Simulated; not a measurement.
# C₂H₈ClNSi: trial inputs and their diagnosis

2 inputs were typed for C₂H₈ClNSi. Each is run as it stands; the log then has to tell whether the result can be used.

Method: the settings change from run to run; program: unnamed code, Gaussian basis.

## (1) The molecule

The structure was relaxed beforehand with PBE0-D4 in a triple-zeta def2 set.

SMILES `CCN[SiH2]Cl`, 13 atoms, charge 0, spin multiplicity 1.

Atoms are counted from 1 here; the program's logs count them from 0.

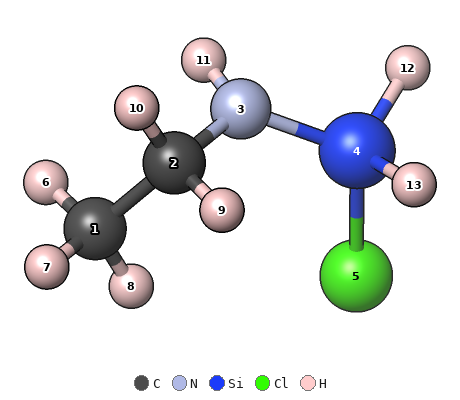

The geometry (carbon dark grey, nitrogen light blue, silicon blue, chlorine green, hydrogen pink); atoms are numbered from 1 in the order of the file.

## (2) Try 1

Input file in.yaml:

```yaml
crystal:
  periodic: [false, false, false]
  atoms:
    - {symbol: C, position_ang: [-0.399599, -0.157466, 1.707857]}
    - {symbol: C, position_ang: [0.420059, 0.626800, 0.698340]}
    - {symbol: N, position_ang: [-0.170998, 0.676160, -0.627847]}
    - {symbol: Si, position_ang: [0.227134, -0.376287, -1.896991]}
    - {symbol: Cl, position_ang: [-0.428310, -2.333361, -1.662596]}
    - {symbol: H, position_ang: [-1.393321, 0.283076, 1.827798]}
    - {symbol: H, position_ang: [0.085914, -0.156445, 2.687217]}
    - {symbol: H, position_ang: [-0.527832, -1.192459, 1.384591]}
    - {symbol: H, position_ang: [1.415220, 0.180539, 0.603076]}
    - {symbol: H, position_ang: [0.580347, 1.648536, 1.060993]}
    - {symbol: H, position_ang: [-1.076669, 1.120691, -0.647956]}
    - {symbol: H, position_ang: [-0.411698, 0.126137, -3.132588]}
    - {symbol: h, position_ang: [1.700150, -0.480522, -1.986897]}
basis:
  gaussian: {orbitals: ANO-RCC-VTZP}
total_charge: 1
magnetization: {spin_polarized: true, initial_magnetization: 1}
hamiltonian: {xc: {name: SPW92}}
output: {forces: true}
```

Run with:

```
$ dft run in.yaml --threads 4 --pin off --events-out ev --progress --plain --max-ram 10444MiB
```

Log:

```text
Error: YAML parse error: error: line 16 column 16: `h` is not an element symbol (H … Og, case-exact)
  --> <input>:16:16
   |
14 |     - {symbol: H, position_ang: [-1.076669, 1.120691, -0.647956]}
15 |     - {symbol: H, position_ang: [-0.411698, 0.126137, -3.132588]}
16 |     - {symbol: h, position_ang: [1.700150, -0.480522, -1.986897]}
   |                ^ `h` is not an element symbol (H … Og, case-exact)
17 | basis:
18 |   gaussian: {orbitals: ANO-RCC-VTZP}
   |
```

It took 0.05 s on 4 threads of Intel Xeon at 2.80GHz, shared host.

**Diagnosis.** The program refused the input. An element symbol is wrong. It also asks for charge 1 and multiplicity 2, another species or state than the molecule above. Cure: correct the symbol, and set charge and spin to those of the species named.

## (3) Try 2

Input file in.yaml:

```yaml
crystal:
  periodic: [false, false, false]
  atoms:
    - {symbol: C, position_ang: [-0.399599, -0.157466, 1.707857]}
    - {symbol: C, position_ang: [0.420059, 0.626800, 0.698340]}
    - {symbol: N, position_ang: [-0.170998, 0.676160, -0.627847]}
    - {symbol: Si, position_ang: [0.227134, -0.376287, -1.896991]}
    - {symbol: Cl, position_ang: [-0.428310, -2.333361, -1.662596]}
    - {symbol: H, position_ang: [-1.393321, 0.283076, 1.827798]}
    - {symbol: H, position_ang: [0.085914, -0.156445, 2.687217]}
    - {symbol: H, position_ang: [-0.527832, -1.192459, 1.384591]}
    - {symbol: H, position_ang: [1.415220, 0.180539, 0.603076]}
    - {symbol: H, position_ang: [0.580347, 1.648536, 1.060993]}
    - {symbol: H, position_ang: [-1.076669, 1.120691, -0.647956]}
    - {symbol: H, position_ang: [-0.411698, 0.126137, -3.132588]}
    - {symbol: H, position_ang: [1.700150, -0.480522, -1.986897]}
basis:
  gaussian: {orbitals: "6-31G*", fitting: {mean_field: cc-pVTZ-jkfit}}
hamiltonian: {xc: {name: TPSS}, dispersion: d3bjatm}
output: {forces: true}
```

Same command.

Log:

```text
Error: YAML parse error: error: line 19 column 19: hamiltonian.xc: no functional is named "TPSS"; the names, which are not case-sensitive, are SVWN5, SPW92, PBE, PBE0, PBEsol, revPBE, revPBE0, RPBE, rPW86-PBE, HSE06, wPBEh, LC-wPBE, HISS, HF, BLYP, B3LYP, B3LYP5, BHLYP, CAM-B3LYP, r2SCAN, r2SCANh, r2SCAN0, r2SCAN50, B97, wB97, wB97X, wB97X-V, B97M-V, wB97M-V, B2PLYP, B2GP-PLYP, PBE0-DH, PBE-QIDH
  --> <input>:19:19
   |
17 | basis:
18 |   gaussian: {orbitals: "6-31G*", fitting: {mean_field: cc-pVTZ-jkfit}}
19 | hamiltonian: {xc: {name: TPSS}, dispersion: d3bjatm}
   |                   ^ hamiltonian.xc: no functional is named "TPSS"; the names, which are not case-sensitive, are SVWN5, SPW92, PBE, PBE0, PBEsol, revPBE, revPBE0, RPBE, rPW86-PBE, HSE06, wPBEh, LC-wPBE, HISS, HF, BLYP, B3LYP, B3LYP5, BHLYP, CAM-B3LYP, r2SCAN, r2SCANh, r2SCAN0, r2SCAN50, B97, wB97, wB97X, wB97X-V, B97M-V, wB97M-V, B2PLYP, B2GP-PLYP, PBE0-DH, PBE-QIDH
20 | output: {forces: true}
   |
```

Run time: 0.05 s. Hardware: 4 threads of Intel Xeon at 2.80GHz, shared host.

What is wrong: The program refused the input. The method's name isn't one that the program takes here. Fix: name a functional that the program knows.

## (4) How the tries ended

```
try               level    ended                                                    cause    time
  1  SPW92/ANO-RCC-VTZP  refused                               an element symbol is wrong  0.05 s
  2         TPSS/6-31G*  refused  the method's name isn't one that the program takes here  0.05 s
```

In words: 2 refused. A refusal costs next to no computing time.
